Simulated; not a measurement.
# CH5Sn: single-point calculation

CH5Sn, multiplicity 2, computed with PBE/def2-TZVP, UKS, core potentials def2-TZVP.

The geometry was optimised with wB97X-V/def2-SVP.

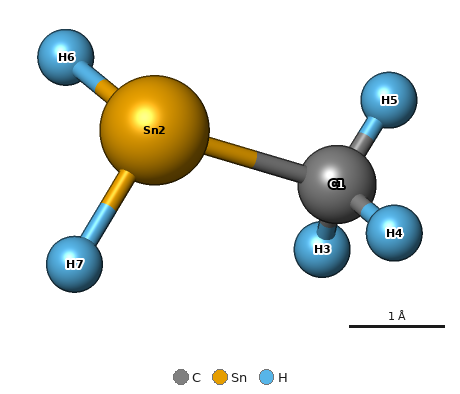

*The structure (ball-and-stick view, seen at a tilt; atoms are numbered from 1 in the order of the input). Sticks mark near contacts.*

**Results in brief**

```tsv
quantity	value
outcome	converged
total energy	−255.306708 hartree
basis functions	111
⟨S²⟩	0.751
SCF solution under orbital rotations	stable
hardware	1 thread of Arm Neoverse N1, 24 GiB of memory available, shared host
wall time	5.1 s
peak memory	0.14 GiB
```

**Input file**
```yaml
crystal:
  periodic: [false, false, false]
  atoms:
    - {symbol: C, position_ang: [1.099186, 0.367491, -0.102902]}
    - {symbol: Sn, position_ang: [-0.933693, -0.336963, 0.098477]}
    - {symbol: H, position_ang: [1.289436, 0.624859, -1.157568]}
    - {symbol: H, position_ang: [1.808685, -0.414023, 0.207268]}
    - {symbol: H, position_ang: [1.258644, 1.262251, 0.517043]}
    - {symbol: H, position_ang: [-2.020647, 0.893660, -0.427157]}
    - {symbol: H, position_ang: [-1.160811, -1.722875, -0.901461]}
basis:
  gaussian:
    orbitals: def2-TZVP
total_charge: 0
magnetization:
  spin_polarized: true
  initial_magnetization: 1
hamiltonian:
  xc: pbe
```

Command:
```bash
dft run job.yaml --threads 1 --pin off --max-ram 3480MiB --events-out events.jsonl --progress --plain --runs-dir runs
```

**Log**
```
Functional definition: PBE
  name "PBE"
  parameter kappa = 0.804
  parameter beta = 0.06672455060314922
  exchange = pbe_x(kappa = kappa, mu = beta*pi^2/3)
  correlation = pbe_c(beta = beta)
788 factors; their error is unknown
mean field evaluation 1: about -6937.1862 eV, gradient 4.6e1 eV
mean field evaluation 2: about -6911.6131 eV, gradient 7.1e1 eV
mean field evaluation 4: about -6947.1655 eV, gradient 4.9e0 eV
mean field evaluation 8: about -6947.2639 eV, gradient 1.2e-1 eV
mean field evaluation 16: about -6947.2494 eV, gradient 1.1e-4 eV
mean field -6947.24938474 eV, -255.3067058743 hartree, gradient 4.7e-5 eV, S^2 0.751205; 0 other end points of the search recorded, 0 dependent functions left out
reference -6947.24943537 eV, -255.3067077352 hartree; 17, 16 occupied and 94, 95 virtual orbitals, 788 factors
Total energy: -6947.24943537 eV, -255.3067077352 hartree
```
